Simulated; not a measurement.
# Two runs on SiH$_{4}$S$_{4}$

System: SiH$_{4}$S$_{4}$.
Method of the first run: RKS PBE0-D4/def2-TZVPP.

The geometry comes from this level: PBE0-D4/def2-TZVP. Text and figures count atoms from 1; the logs count them from 0 in places.

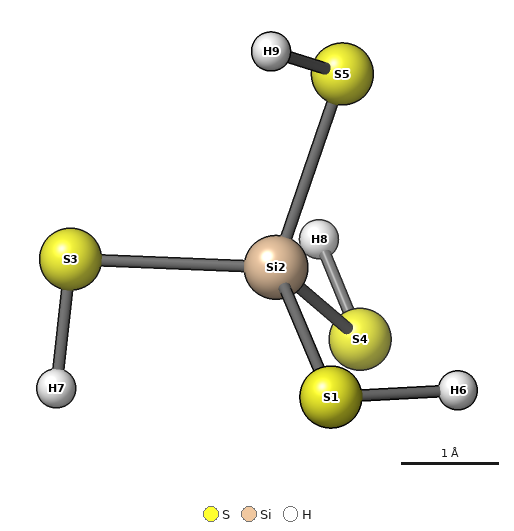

The structure (ball-and-stick view, seen at a tilt; atoms are numbered from 1 in the order of the input). Bond lengths as drawn: H–S 1.35 Å and S–Si 2.13 Å.

Input file, the first run:
```yaml
crystal:
  periodic: [false, false, false]
  atoms:
    - {symbol: S, position_ang: [-0.675836, 1.025803, -1.730569]}
    - {symbol: Si, position_ang: [0.009825, -0.005185, -0.002010]}
    - {symbol: S, position_ang: [2.107070, 0.327208, 0.107810]}
    - {symbol: S, position_ang: [-0.587219, -2.032964, -0.231606]}
    - {symbol: S, position_ang: [-0.803903, 0.658441, 1.846894]}
    - {symbol: H, position_ang: [-1.942739, 0.590041, -1.603903]}
    - {symbol: H, position_ang: [2.332426, -0.076659, -1.155955]}
    - {symbol: H, position_ang: [-0.126489, -2.403964, 0.977168]}
    - {symbol: H, position_ang: [-0.224535, 1.870979, 1.775067]}
basis:
  gaussian: {orbitals: def2-TZVPP}
hamiltonian: {xc: pbe0, dispersion: d4}
output: {orbitals: {seedname: orbitals}}
```

Hardware: 4 CPU threads, shared host.

Output (the first run):
```
Functional definition: PBE0
  parameter a = 0.25
  parameter kappa = 0.804
  parameter beta = 0.06672455060314922
  exchange = (1 - a)*pbe_x(kappa = kappa, mu = beta*pi^2/3) + a*exact_x
  correlation = pbe_c(beta = beta)
1787 factors; their error is unknown
mean field evaluation 1: about -51270.0659 eV, gradient 2.2e1 eV
mean field evaluation 2: about -51270.6492 eV, gradient 1.9e1 eV
mean field evaluation 4: about -51271.3501 eV, gradient 1.1e0 eV
mean field evaluation 8: about -51271.4069 eV, gradient 1.4e-1 eV
mean field -51271.40696606 eV, -1884.1894529947 hartree, gradient 3.7e-5 eV, S^2 0.000000; 0 other end points of the search recorded, 0 dependent functions left out
reference -51271.40699495 eV, -1884.1894540566 hartree; 41, 41 occupied and 225, 225 virtual orbitals, 1787 factors
Total energy: -51271.75208234 eV, -1884.2021357843 hartree
```

For the second run the input was changed thus:
```diff
-  gaussian: {orbitals: def2-TZVPP}
+  gaussian: {orbitals: def2-SVP}
```

How does the second run compare with the first run?

The total energy of the second run is 415.9 kcal/mol higher, which measures the change of settings and not a stability. The HOMO goes from −7.61 to −7.52 eV. The LUMO goes from −0.45 to 0.09 eV. The basis functions go from 266 to 110.

Output (the second run):
```
Functional definition: PBE0
  parameter a = 0.25
  parameter kappa = 0.804
  parameter beta = 0.06672455060314922
  exchange = (1 - a)*pbe_x(kappa = kappa, mu = beta*pi^2/3) + a*exact_x
  correlation = pbe_c(beta = beta)
1018 factors; integrals over basis functions are off by at most 9.4e-4 eV
mean field evaluation 1: about -51252.4585 eV, gradient 1.7e1 eV
mean field evaluation 2: about -51252.6019 eV, gradient 1.6e1 eV
mean field evaluation 4: about -51253.3040 eV, gradient 4.1e-1 eV
mean field evaluation 8: about -51253.3724 eV, gradient 4.4e-2 eV
mean field -51253.37239255 eV, -1883.5266946426 hartree, gradient 3.9e-5 eV, S^2 0.000000; 0 other end points of the search recorded, 0 dependent functions left out
reference -51253.37241648 eV, -1883.5266955222 hartree; 41, 41 occupied and 69, 69 virtual orbitals, 1018 factors
Total energy: -51253.71750387 eV, -1883.5393772499 hartree
```

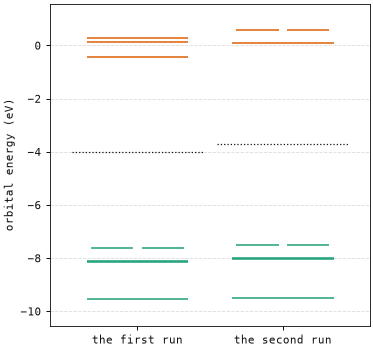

The five highest filled and three lowest empty orbital energies of the two runs; the dotted lines part filled from empty levels. The HOMO–LUMO gap is 7.17 eV in the first run and 7.61 eV in the second run.

The two runs side by side:

```tsv
quantity	the first run	the second run
outcome	converged	converged
total energy (hartree)	−1884.202136	−1883.539377
HOMO (eV)	−7.61	−7.52
LUMO (eV)	−0.45	0.09
basis functions	266	110
wall time (shared host)	7.5 s	1.6 s
```
